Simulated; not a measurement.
# Calculations on CH6OSSi

### Relaxation

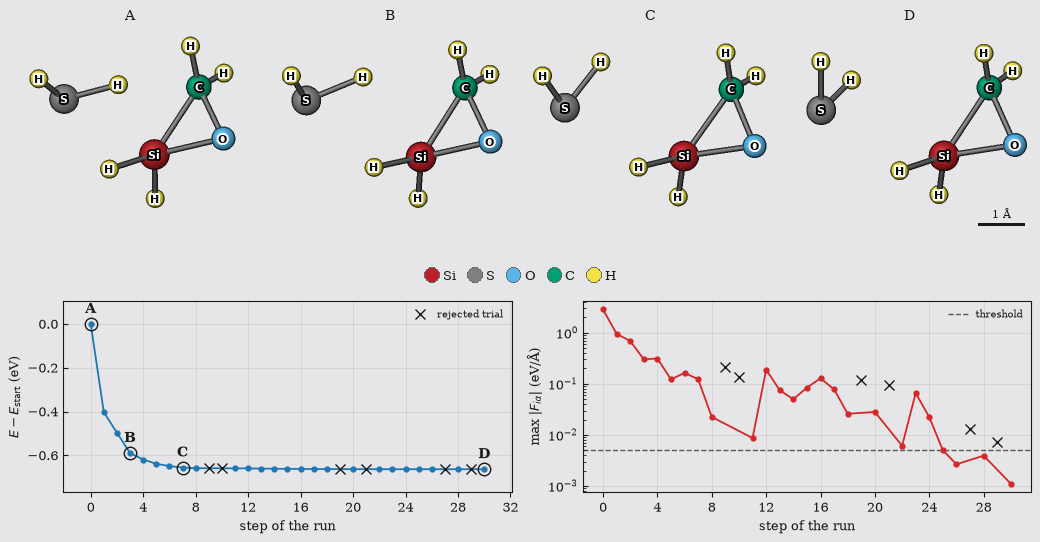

Frames of a relaxation of CH6OSSi (started from a transition state, displaced along its imaginary mode), marked on the history of the run. Style: ball-and-stick. Shown at a tilt.

All numbers below come from RKS PBE0-D4/def2-TZVP.

The input:
```yaml
crystal:
  periodic: [false, false, false]
  atoms:
    - {symbol: Si, position_ang: [-0.390286, 0.875970, -0.025819]}
    - {symbol: S, position_ang: [2.150682, 0.030317, 0.128877]}
    - {symbol: O, position_ang: [-1.925669, 0.244121, -0.257025]}
    - {symbol: C, position_ang: [-0.927621, -0.787938, -0.372664]}
    - {symbol: H, position_ang: [0.998215, -0.507566, -0.129298]}
    - {symbol: H, position_ang: [-0.215286, 1.459520, 1.339510]}
    - {symbol: H, position_ang: [0.077188, 1.752975, -1.136895]}
    - {symbol: H, position_ang: [2.052529, -0.221912, 1.433715]}
    - {symbol: H, position_ang: [-0.985402, -1.592126, 0.388688]}
    - {symbol: H, position_ang: [-0.834250, -1.253162, -1.369090]}
basis:
  gaussian: {orbitals: def2-TZVP}
hamiltonian: {xc: pbe0, dispersion: d4}
relax: {f_tol: 0.005, max_steps: 200}
```

Command:
```bash
dft run in.yaml --threads 4 --pin off --events-out ev --progress --plain --max-ram 9574MiB
```

Question: What happens along the run?

Answer: Over 24 accepted moves (30 points after the start) the energy falls by 0.663 eV. Largest force component: 2.9 eV/Å at the start, 0.0011 eV/Å at the end. The line search rejected the trial steps at points 9, 10, 19, 21, 27, 29 of the run, counted from 0. The forces were under the threshold at step 25 (counted from 0), but the run went on from there. The atom that moves furthest after the best rigid fit is H5 (1.57 Å). By element the largest moves are H 1.57 Å, S 0.58 Å, C 0.33 Å, O 0.29 Å, Si 0.24 Å. Near-neighbour distances that change, for instance: Si1–H5 1.963 → 3.447 Å, Si1–S2 2.682 → 3.150 Å, S2–H5 1.298 → 1.342 Å, O3–C4 1.440 → 1.471 Å. Among the angles between lasting bonds that change: H9–C4–H10 108.6° → 113.1°, C4–Si1–H6 125.3° → 122.4°, O3–C4–H10 115.7° → 113.0°. From step 0 to 3: H5 moves most (0.56 Å), energy −0.589 eV. From step 3 to 7: H5 moves most (0.71 Å), energy −0.066 eV. From step 7 to 30: H5 moves most (0.54 Å), energy −0.007 eV.

| step | E − E(0), eV | largest force component, eV/Å | note |
| --- | --- | --- | --- |
| 0 | 0.0000 | 2.8605 |  |
| 1 | -0.4028 | 0.9508 |  |
| 2 | -0.4967 | 0.6903 |  |
| 3 | -0.5892 | 0.3015 |  |
| 4 | -0.6188 | 0.3130 |  |
| 5 | -0.6384 | 0.1221 |  |
| 6 | -0.6488 | 0.1643 |  |
| 7 | -0.6557 | 0.1222 |  |
| 8 | -0.6585 | 0.0224 |  |
| 9 | -0.6579 | 0.2123 | rejected |
| 10 | -0.6572 | 0.1344 | rejected |
| 11 | -0.6591 | 0.0087 |  |
| 12 | -0.6594 | 0.1892 |  |
| 13 | -0.6602 | 0.0747 |  |
| 14 | -0.6609 | 0.0499 |  |
| 15 | -0.6614 | 0.0844 |  |
| 16 | -0.6618 | 0.1282 |  |
| 17 | -0.6622 | 0.0778 |  |
| 18 | -0.6626 | 0.0259 |  |
| 19 | -0.6625 | 0.1210 | rejected |
| 21 | -0.6628 | 0.0951 | rejected |
| 22 | -0.6630 | 0.0061 |  |
| 23 | -0.6630 | 0.0658 |  |
| 24 | -0.6631 | 0.0223 |  |
| 25 | -0.6631 | 0.0050 |  |
| 26 | -0.6631 | 0.0027 |  |
| 27 | -0.6631 | 0.0131 | rejected |
| 28 | -0.6631 | 0.0039 |  |
| 29 | -0.6631 | 0.0071 | rejected |
| 30 | -0.6631 | 0.0011 |  |

### Relaxation

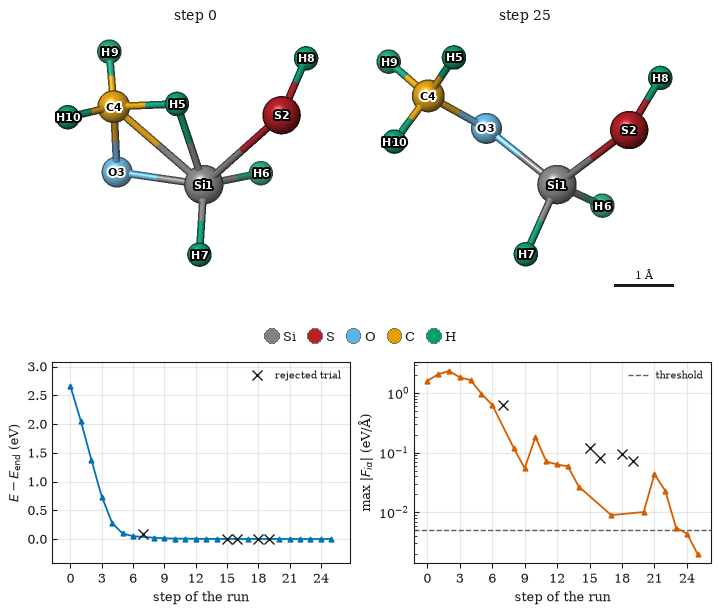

First and last geometry of a relaxation of CH₆OSSi (started from a transition state, displaced along its imaginary mode), with the history of the run. The picture is a ball-and-stick view, seen at a tilt.

These are results of RKS PBE0-D4/def2-TZVP, not measurements.

Input
```yaml
crystal:
  periodic: [false, false, false]
  atoms:
    - {symbol: Si, position_ang: [-0.186202, 0.983390, 0.021064]}
    - {symbol: S, position_ang: [2.136466, 0.229118, 0.157392]}
    - {symbol: O, position_ang: [-1.642114, 0.250846, -0.216264]}
    - {symbol: C, position_ang: [-0.780456, -0.942681, -0.386092]}
    - {symbol: H, position_ang: [0.412834, -0.612541, -0.208732]}
    - {symbol: H, position_ang: [-0.209442, 1.505961, 1.383244]}
    - {symbol: H, position_ang: [0.095787, 1.790245, -1.165515]}
    - {symbol: H, position_ang: [2.034972, -0.220934, 1.436590]}
    - {symbol: H, position_ang: [-1.003980, -1.667669, 0.382522]}
    - {symbol: H, position_ang: [-0.857766, -1.315535, -1.404208]}
basis:
  gaussian: {orbitals: def2-TZVP}
hamiltonian: {xc: pbe0, dispersion: d4}
relax: {f_tol: 0.005, max_steps: 200}
```

Command:
```bash
dft run in.yaml --threads 4 --pin off --events-out ev --progress --plain --max-ram 9574MiB
```

> What do the curves and the structures tell?

It converged. After 20 accepted moves (25 points after the start) the energy has fallen by 2.658 eV. Largest force component: 1.6 eV/Å at the start, 0.002 eV/Å at the end. The line search rejected the trial steps at points 7, 15, 16, 18, 19 of the run, counted from 0. The largest move after the best rigid fit is that of H5, 1.21 Å. By element the largest moves are H 1.21 Å, O 1.04 Å, S 0.43 Å, Si 0.42 Å, C 0.32 Å. Near-neighbour distances that change, for instance: S2–H5 1.953 → 3.271 Å, Si1–H5 1.720 → 2.985 Å, Si1–C4 2.056 → 2.687 Å, Si1–S2 2.446 → 2.135 Å. Bonds break: Si1–H5 (1.72 → 2.98 Å). Among the angles between lasting bonds that change: Si1–O3–C4 82.0° → 123.6°, S2–Si1–O3 135.3° → 113.6°, S2–Si1–H6 94.2° → 111.3°. Among other motions, torsion angles change about O3–C4 by about 60°, Si1–O3 by about 55°.

### Reaction

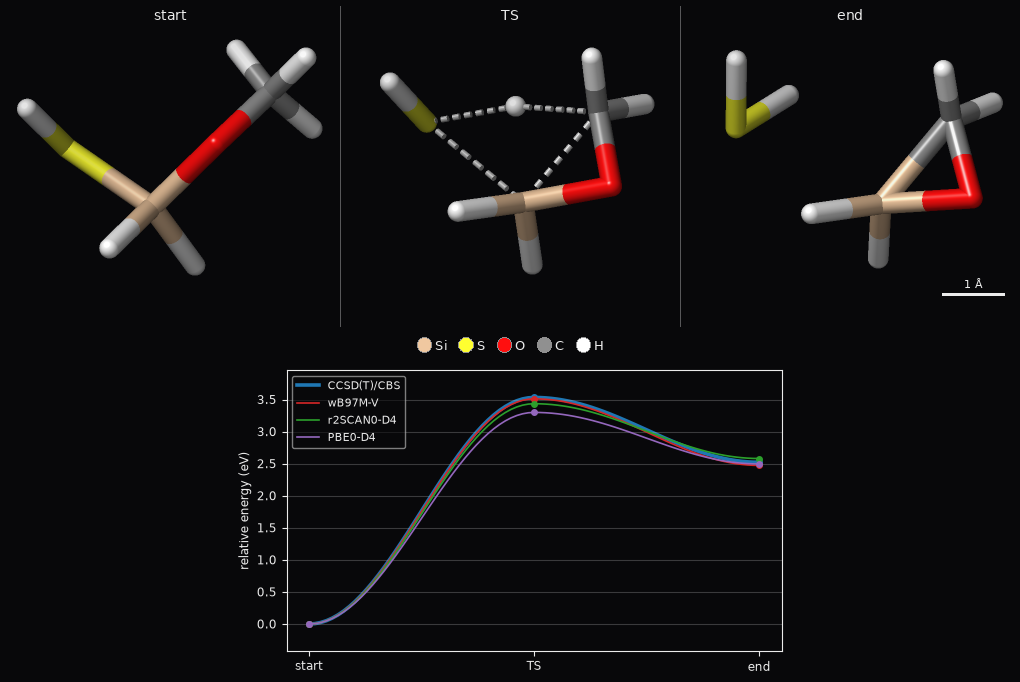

A reaction step of CH6OSSi, with its energy diagram. A stick model, seen at a tilt. Dashed sticks mark bonds that form or break.

Stationary points at PBE0-D4/def2-TZVP, single-point energies with CCSD(T)/CBS, wB97M-V, r2SCAN0-D4, PBE0-D4 (def2-TZVPP where no basis is named). The energies are electronic, without zero-point or thermal terms, and both ends are the minima reached downhill from the saddle, with any fragments still in contact. CCSD(T)/CBS stands for a frozen-core estimate: MP2 correlation extrapolated from def2-TZVPP and def2-QZVPP, CCSD(T) minus MP2 from the smaller set.

Q: Describe the step and its energetics.

A: Counted by bonded pieces, the start holds CH₆OSSi and the end holds CH₄OSi + H₂S. From the start over the saddle to the end, bonds form: C–Si (2.69 → 1.92 → 1.80 Å), H–S (3.27 → 1.63 → 1.34 Å). Bonds break: S–Si (2.13 → 2.56 → 3.15 Å), C–H (1.09 → 1.60 → 3.79 Å). The saddle has one imaginary mode, 1158i cm⁻¹. With CCSD(T)/CBS the barrier is 3.53 eV from the start and 1.01 eV from the end, and the end lies 2.52 eV above the start.

```tsv
level	barrier from the start (eV)	barrier from the end (eV)	the end less the start (eV)
CCSD(T)/CBS	3.53	1.01	2.52
wB97M-V	3.51	1.04	2.47
r2SCAN0-D4	3.43	0.85	2.58
PBE0-D4	3.30	0.80	2.50
```

Against CCSD(T)/CBS, wB97M-V comes closest on the barrier from the start (−0.02 eV) and PBE0-D4 misses most (−0.23 eV).

### Reaction

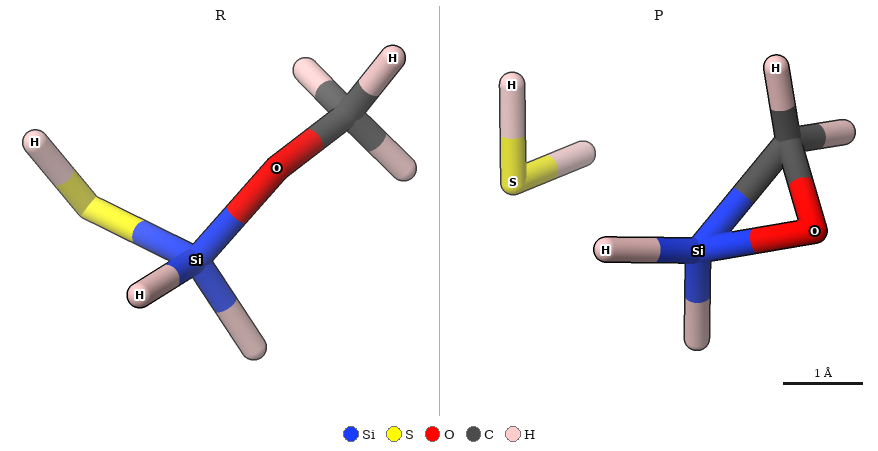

Reactant (R) and product (P) of one elementary step of CH$_{6}$OSSi. The picture is a stick view, seen at a tilt.

Stationary points at PBE0-D4/def2-TZVP, single-point energies with wB97X-V, CCSD(T), r2SCAN-D4, PBE0-D4, SPW92 (LDA), B3LYP-D4 (def2-TZVPP where no basis is named). The energies are electronic, without zero-point or thermal terms, and both ends are the minima reached downhill from the saddle, with any fragments still in contact.

What is the transition state like, and how high is the barrier?

Counted by bonded pieces, R holds CH₆OSSi and P holds CH₄OSi + H₂S. From R over the saddle to P, bonds form: C–Si (2.69 → 1.92 → 1.80 Å), H–S (3.27 → 1.63 → 1.34 Å). Bonds break: S–Si (2.13 → 2.56 → 3.15 Å), C–H (1.09 → 1.60 → 3.79 Å). The saddle has one imaginary mode, 1158i cm⁻¹. With wB97X-V the barrier is 3.58 eV from R and 1.06 eV from P, and P lies 2.52 eV above R.

```
      level  barrier from R (eV)  barrier from P (eV)  P less R (eV)
    wB97X-V                 3.58                 1.06           2.52
    CCSD(T)                 3.57                 1.07           2.49
  r2SCAN-D4                 3.23                 0.76           2.47
    PBE0-D4                 3.30                 0.80           2.50
SPW92 (LDA)                 2.88                 0.45           2.43
   B3LYP-D4                 3.48                 0.98           2.50
```

The saddle point in the same view, with dashed sticks for the bonds that form or break:

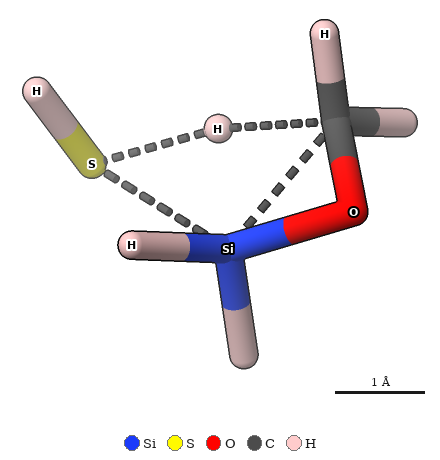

Time and hardware: 29 of the runs behind this (inputs of 10 atoms) needed 0.85 to 85 s of wall time each (median 3.1 s), on 4 threads of Arm Neoverse V2. For example: B3LYP-D4/def2-TZVPP (3 runs), 1.6 to 1.9 s each; r2SCAN-D4/def2-TZVPP (3 runs), 2.7 to 2.8 s each; r2SCAN0-D4/def2-TZVPP (3 runs), 3.1 s each; wB97M-V/def2-TZVPP (3 runs), 5.5 to 6 s each; CCSD(T)/def2-TZVPP (3 runs), 53 to 57 s each; PBE0-D4/def2-TZVP vibrational analysis (3 runs), 77 to 85 s each. The times give a sense of scale, and aren't a controlled comparison. The hosts were shared with other jobs. The program was a development build.
